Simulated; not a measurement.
## Single-point calculation, with input and output: PaSb (part 1 of 3)

- system: PaSb (C2/m, 2 atoms in the cell)
- method: DFT HSE06, scalar-relativistic, plane waves, PAW, spin-polarised (unnamed code)

The structure was built on a prototype by a generator; it need not be a known phase. Figures and captions count atoms from 1; the log counts them from 0 in places.

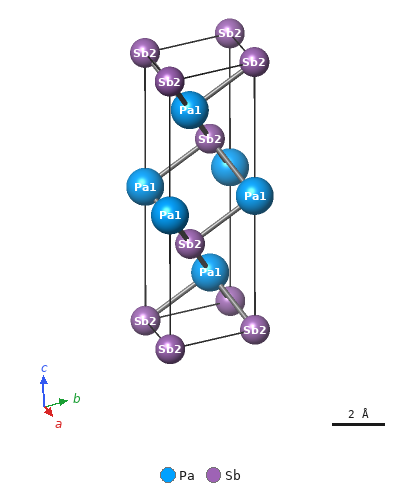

Fig. 1: The input geometry (ball-and-stick view of the cell 3 times as large as that of the calculation, set on its symmetry axes, seen slightly off an axis; atoms are numbered from 1 in the order of the input).

Input:
```yaml
crystal:
  lattice:
    - [2.2831401521, 1.2781276769, 3.6141366614]
    - [-2.1522166321, 1.2425828519, 3.6189408095]
    - [0.0346790385, -2.6163212106, 3.6141366614]
  atoms:
    - { symbol: Pa, position: [0.5, 0.5, 0.5], spin: 2.0 }
    - { symbol: Sb, position: [0.0, 0.0, 0.0] }
basis:
  ecutwfc: 420
  ecutrho_ratio: 4
kpoints:
  mp_grid: { grid: [6, 6, 6] }
hamiltonian:
  xc: hse06
scf:
  occupations: { method: gaussian, width: 0.05 }
output:
  forces: true
  stress: true
  eigenvalues: true
  populations: true
magnetization:
  spin_polarized: true
checkpoint:
  read: start.run
  write: ck
  compress: false
  write_wavefunctions: false
  write_every: 100000
```

Run on 4 threads of Arm Neoverse N1, 98 GiB of memory available, shared host.

Run as:
```bash
dft run input.yaml --threads 4 --pin off --max-ram 6144MiB --backend cpu --events-out ev --progress --plain --runs-dir out
```

The program's output:
```
Warning: output.stress: scf.convergence.dr2_threshold = 1e-7 eV (the SCF's general default) is looser than the 2e-10 eV advised for a printed stress (1e-10 eV for each atom of the cell: 2). What an SCF threshold leaves in a stress goes as its square root, and in the free energy as the threshold itself, and one threshold admits the most on a small cell: of the crystals measured, under no hybrid functional and no lock of the moments, on runs that ended without the residual-converged pass, on stresses that held no estimate of that error, the worst erred by over 100 MPa in a component at 1e-7 eV an atom and by under 5 at 1e-10. Set scf.convergence.dr2_threshold to 2e-10 eV or tighter. The threshold is an SCF's pass mark: one that does not reach it within its budget of iterations ends unconverged, or closes short of it on a stop that the run arms, and scf.convergence.dr2_threshold's page says what that costs each kind of run
Warning: output.stress: scf.exx.energy_threshold = 1e-6 eV is looser than the 2e-8 eV advised for a stress under a hybrid functional (1e-8 eV for each atom of the cell: 2). Every SCF of the exchange loop can meet its threshold on dr2 while the loop round them stops early: no threshold on dr2 bounds what that leaves in the stress. Set scf.exx.energy_threshold to 2e-8 eV or tighter. The threshold is the loop's pass mark: a loop that does not reach it within its budget of cycles ends unconverged, and scf.exx.energy_threshold's page has the law
Warning: checkpoint.read: spin seed differs: saved 9620d8bde37c…, current 3a86ac3deae6…; the loaded state replaces the seed-built initial guess (but the starting_ns of a DFT+U solve that opens without the state's occupation matrices), so the run may converge into the producing seed's basin, or, where the symmetry group that follows from this deck's starting moments and starting_ns does not hold the saved magnetisation, lose that magnetisation at its first build. Where atoms have moved since the state was saved, this difference can also decide whether moments are moved with them. A self-consistent run of this deck without the state starts from its starting moments and, under a DFT+U term, its starting_ns
Warning: checkpoint.read: hamiltonian.xc differs: saved pbe, current hse06; the SCF iterates under this deck's functional from the saved state
Warning: checkpoint.read: the saved state's DFT+U term is not this run's: `term`: saved present, current none. As far as this difference goes, the run starts from the state without its orbitals and occupation matrices. It converges under its own deck, and can end on the saved state's solution where another lies lower in energy: compare its result with that of a run that reads no state
Pa: projections on atomic orbitals take those of the free atom [Xe 4f14 5d10] 5f2 6s2 6p6 6d1 7s2, of charge +0.00 (hamiltonian.pseudopotentials.projection_atoms); the dataset's partial waves leave at most 6.5e-5 of an orbital's norm unspanned inside its sphere
band count auto-derived: 24 (N_el = 28.0; filled up to band 14; 19 by the electrons, moments and atoms)
Engine: dft, aarch64-unknown-linux-gnu
Pseudopotentials: kind: paw
Pseudopotential: Pa, paw, valence charge 13, recommended cutoff 420 eV (normal), Pa.paw
Pseudopotential: Sb, paw, valence charge 15, recommended cutoff 420 eV (normal), Sb.paw
Functional definition: HSE06
  parameter a = 0.25
  parameter omega = 0.11/bohr
  exchange = pbe_x - a*pbe_x_sr(omega) + a*exact_x_sr(omega)
  correlation = pbe_c
Crystal: 2 atoms, lattice volume = 62.168 Å³
Basis set: ecut = 420 eV, 1241 PW (Γ), exchange–correlation on 60×60×60 points (8 copies of the dense FFT grid, shifted against one another)
Bands: 24, of which v1, the nominal top of the filled ones, is band 14 counted from 1 (13 counted from 0)
Symmetry: 4 space group operations
Space group: C2/m (ITA 12), of the structure as read, at distance tolerance 4.0e-5 Å
Magnetic group: BNS 12.58 (UNI 65), of the structure as read, at distance tolerance 4.0e-5 Å
k-points: 68 of 216
Non-local potential: Pa, projectors of the file, l = 0: 3, l = 1: 2, l = 2: 2, l = 3: 3
Non-local potential: Sb, projectors of the file, l = 0: 2, l = 1: 2, l = 2: 2, l = 3: 2
PAW form: soft (Blöchl's): semilocal exchange-correlation on the pseudo side does not see the compensation charge
PAW frozen core: Pa, regenerated for the run's functional, and the local potential with it (the file was generated under x = pbe(κ = 0.804, μ = 0.2195149727645171), c = pbe(β = 0.06672455060314922))
PAW frozen core: Sb, regenerated for the run's functional, and the local potential with it (the file was generated under x = pbe(κ = 0.804, μ = 0.2195149727645171), c = pbe(β = 0.06672455060314922))
PAW one-centre angular grid: Pa, 590 points (default); XC on 64 Gauss nodes
PAW one-centre angular grid: Sb, 590 points (default); XC on 64 Gauss nodes
Initial density: read from a saved state, or passed on in memory by an earlier SCF of this step, an earlier step, the calling program or the single point that the run made first
Starting moments: Σ|m| = 2 μB on 1 of 2 sites; this step starts from the density that it was given
Initial wavefunctions: pseudopotential atomic-orbital guess
Functional: x = pbe(κ = 0.804, μ = 0.2195149727645171) + 0.25 (exact − pbe) at short range (hse, ω = 0.20786987370883472 Å⁻¹), c = pbe(β = 0.06672455060314922); HSE06 as pw.x's `hse` composes it (authors' and Libxc's form: `xc: wpbeh`)
Exchange kernel: α = 0.2500, screened, ω = 0.2079 Å⁻¹, Wigner–Seitz truncation, v(0) = 1046.8776 eV·Å³, q-mesh 6×6×6, nearest image of the exchange supercell L = 26.34 Å, pair-density grid 18×18×18, without the augmentation charges, whose exchange is taken in its separable form by FFT convolution over the k-point mesh (sized by the pseudopotential files, 25×24×25 at the most), smooth part of the exact exchange by density-matrix convolution
Frozen-core exchange: fock
iter 1 solved again at ethr=3.77e-5 eV; its pass at ethr=1.00e-1 eV (dr2=1.06e-2 eV) is discarded
SCF iter   1: F=—  HF=-20138.452986 eV  |F-HF|=—  |Δ(HF+E_count)|=         —  Δρ=5.61e-3 (↑5.61e-3 ↓2.23e-3)  dr2=9.89e-2  dr2_m=4.63e-3  M=1.162 μB ∫|m|=1.223 μB  β_m=0.30  ethr=3.77e-5  ⟨swp⟩=5.4  Hψ=19266  notcnv=0
preconditioner: auto → Kerker (q_TF=auto, 2.389 Å⁻¹)  [metal: Δε(μ)=0.007 eV  Ē_g=6.456 eV  σ=0.050 eV  W_gap=0.07  n_scr=14 (ndim 8)  ℏωp=14.9 eV  f_vac=0.000  D(μ)=2.60/eV (n_scr^D=14)]
spin=Collinear: Kerker preconditioning applied to the charge; magnetization (m = ρ↑ − ρ↓) channel mixes plain (no charge-response kernel on spin).
SCF iter   2: F=—  HF=-20138.625045 eV  |F-HF|=—  |Δ(HF+E_count)|=   1.72e-1  Δρ=3.35e-3 (↑3.35e-3 ↓1.76e-3)  dr2=3.91e-2  dr2_m=1.75e-3  M=1.165 μB ∫|m|=1.232 μB  β_m=0.44  ethr=3.77e-5  ⟨swp⟩=3.3  Hψ=6118  notcnv=0
SCF iter   3: F=—  HF=-20138.671103 eV  |F-HF|=—  |Δ(HF+E_count)|=   4.61e-2  Δρ=1.24e-3 (↑1.24e-3 ↓1.04e-3)  dr2=1.16e-2  dr2_m=1.76e-4  M=1.147 μB ∫|m|=1.227 μB  β_m=0.57  ethr=2.64e-5  ⟨swp⟩=3.9  Hψ=8234  notcnv=0
SCF iter   4: F=—  HF=-20138.686142 eV  |F-HF|=—  |Δ(HF+E_count)|=   1.50e-2  Δρ=1.05e-3 (↑1.05e-3 ↓5.02e-4)  dr2=2.63e-3  dr2_m=1.26e-4  M=1.117 μB ∫|m|=1.211 μB  β_m=0.77  ethr=1.16e-5  ⟨swp⟩=4.2  Hψ=7691  notcnv=0  defer=1
SCF iter   5: F=—  HF=-20138.688605 eV  |F-HF|=—  |Δ(HF+E_count)|=   2.46e-3  Δρ=6.67e-4 (↑6.67e-4 ↓3.06e-4)  dr2=5.12e-4  dr2_m=1.00e-4  M=1.082 μB ∫|m|=1.188 μB  β_m=0.88  ethr=5.05e-6  ⟨swp⟩=3.8  Hψ=6277  notcnv=0  defer=3
SCF iter   6: F=—  HF=-20138.689554 eV  |F-HF|=—  |Δ(HF+E_count)|=   9.49e-4  Δρ=2.78e-4 (↑2.78e-4 ↓1.97e-4)  dr2=1.37e-4  dr2_m=2.38e-5  M=1.056 μB ∫|m|=1.167 μB  β_m=0.94  ethr=8.58e-7  ⟨swp⟩=4.4  Hψ=7467  notcnv=0
SCF iter   7: F=-20138.689800 eV  HF=-20138.689812 eV  |F-HF|=1.23e-5  |Δ(HF+E_count)|=   2.58e-4  Δρ=2.11e-4 (↑2.11e-4 ↓6.87e-5)  dr2=6.39e-5  dr2_m=8.14e-6  M=1.047 μB ∫|m|=1.158 μB  ethr=1.90e-7  ⟨swp⟩=4.2  Hψ=7204  notcnv=0  defer=1
SCF 1 stopped early in 7 iterations: F = -20138.689800 eV  dr2 = 6.39e-5
  greatest PAW one-centre occupation: 0.996 electrons in one spin orbital (limit 2), on the Sb atom at site 1 (counted from 0), in its partial waves of l = 2
hybrid outer 1: dexx = +3.073e-1 eV, tail = 5.69e-4 eV
Initial density: handed on by an earlier stage of this run
Initial wavefunctions: those handed on with the density
Exchange kernel: α = 0.2500, screened, ω = 0.2079 Å⁻¹, Wigner–Seitz truncation, v(0) = 1046.8776 eV·Å³, q-mesh 6×6×6, nearest image of the exchange supercell L = 26.34 Å, pair-density grid 18×18×18, without the augmentation charges, whose exchange is taken in its separable form by FFT convolution over the k-point mesh (sized by the pseudopotential files, 25×24×25 at the most), smooth part of the exact exchange by density-matrix convolution
Frozen-core exchange: fock
SCF iter   1: F=—  HF=-20138.689695 eV  |F-HF|=—  |Δ(HF+E_count)|=         —  Δρ=3.00e-4 (↑3.00e-4 ↓1.48e-4)  dr2=4.14e-5  dr2_m=2.37e-5  M=1.046 μB ∫|m|=1.155 μB  β_m=0.30  ethr=1.02e-5  ⟨swp⟩=3.6  Hψ=8182  notcnv=0
preconditioner: auto → Kerker (q_TF=auto, 2.389 Å⁻¹)  [metal: Δε(μ)=0.038 eV  Ē_g=6.597 eV  σ=0.050 eV  W_gap=0.41  n_scr=14 (ndim 8)  ℏωp=14.9 eV  f_vac=0.000  D(μ)=1.32/eV (n_scr^D=8)]
spin=Collinear: Kerker preconditioning applied to the charge; magnetization (m = ρ↑ − ρ↓) channel mixes plain (no charge-response kernel on spin).
SCF iter   2: F=—  HF=-20138.689755 eV  |F-HF|=—  |Δ(HF+E_count)|=   5.96e-5  Δρ=1.77e-4 (↑1.77e-4 ↓9.97e-5)  dr2=2.89e-5  dr2_m=9.04e-6  M=1.046 μB ∫|m|=1.154 μB  β_m=0.61  ethr=8.98e-8  ⟨swp⟩=4.3  Hψ=6950  notcnv=0
SCF iter   3: F=—  HF=-20138.689818 eV  |F-HF|=—  |Δ(HF+E_count)|=   6.27e-5  Δρ=1.73e-4 (↑1.73e-4 ↓4.23e-5)  dr2=3.02e-5  dr2_m=4.92e-6  M=1.046 μB ∫|m|=1.154 μB  β_m=0.81  ethr=3.83e-8  ⟨swp⟩=3.6  Hψ=5929  notcnv=0  defer=7
SCF iter   4: F=—  HF=-20138.689865 eV  |F-HF|=—  |Δ(HF+E_count)|=   4.71e-5  Δρ=1.20e-4 (↑1.20e-4 ↓4.40e-5)  dr2=1.57e-5  dr2_m=3.09e-6  M=1.048 μB ∫|m|=1.156 μB  β_m=0.53  ethr=3.04e-8  ⟨swp⟩=4.2  Hψ=6980  notcnv=0  defer=5
SCF iter   5: F=—  HF=-20138.689907 eV  |F-HF|=—  |Δ(HF+E_count)|=   4.17e-5  Δρ=5.65e-5 (↑5.65e-5 ↓4.06e-5)  dr2=8.44e-6  dr2_m=9.61e-7  M=1.049 μB ∫|m|=1.157 μB  β_m=0.44  ethr=1.07e-8  ⟨swp⟩=4.5  Hψ=8738  notcnv=0  defer=2
SCF iter   6: F=—  HF=-20138.689950 eV  |F-HF|=—  |Δ(HF+E_count)|=   4.33e-5  Δρ=2.65e-5 (↑2.65e-5 ↓2.35e-5)  dr2=4.32e-6  dr2_m=2.40e-7  M=1.050 μB ∫|m|=1.158 μB  β_m=0.71  ethr=3.79e-9  ⟨swp⟩=5.2  Hψ=9652  notcnv=0
SCF iter   7: F=—  HF=-20138.689992 eV  |F-HF|=—  |Δ(HF+E_count)|=   4.21e-5  Δρ=2.09e-5 (↑2.09e-5 ↓1.06e-5)  dr2=1.06e-6  dr2_m=7.24e-8  M=1.052 μB ∫|m|=1.159 μB  β_m=0.97  ethr=1.04e-9  ⟨swp⟩=5.6  Hψ=12230  notcnv=0
SCF iter   8: F=-20138.689997 eV  HF=-20138.689997 eV  |F-HF|=1.72e-8  |Δ(HF+E_count)|=   5.44e-6  Δρ=1.34e-5 (↑1.34e-5 ↓7.84e-6)  dr2=2.75e-7  dr2_m=3.19e-8  M=1.052 μB ∫|m|=1.159 μB  ethr=1.04e-9  ⟨swp⟩=5.2  Hψ=10243  notcnv=0
SCF 2 stopped early in 8 iterations: F = -20138.689997 eV  dr2 = 2.75e-7
hybrid outer 2: dexx = +2.984e-3 eV, tail = 2.51e-5 eV, Δε = 4.36e-2 eV (about 1.13e-2 eV left of the loop's levels)
Exchange kernel: α = 0.2500, screened, ω = 0.2079 Å⁻¹, Wigner–Seitz truncation, v(0) = 1046.8776 eV·Å³, q-mesh 6×6×6, nearest image of the exchange supercell L = 26.34 Å, pair-density grid 18×18×18, without the augmentation charges, whose exchange is taken in its separable form by FFT convolution over the k-point mesh (sized by the pseudopotential files, 25×24×25 at the most), smooth part of the exact exchange by density-matrix convolution
Frozen-core exchange: fock
```

Run time: the HSE06 single point behind this (2 atoms in its input) took 5.8 min on 4 threads of Arm Neoverse N1. The machine was shared, and the unnamed code was a development build.
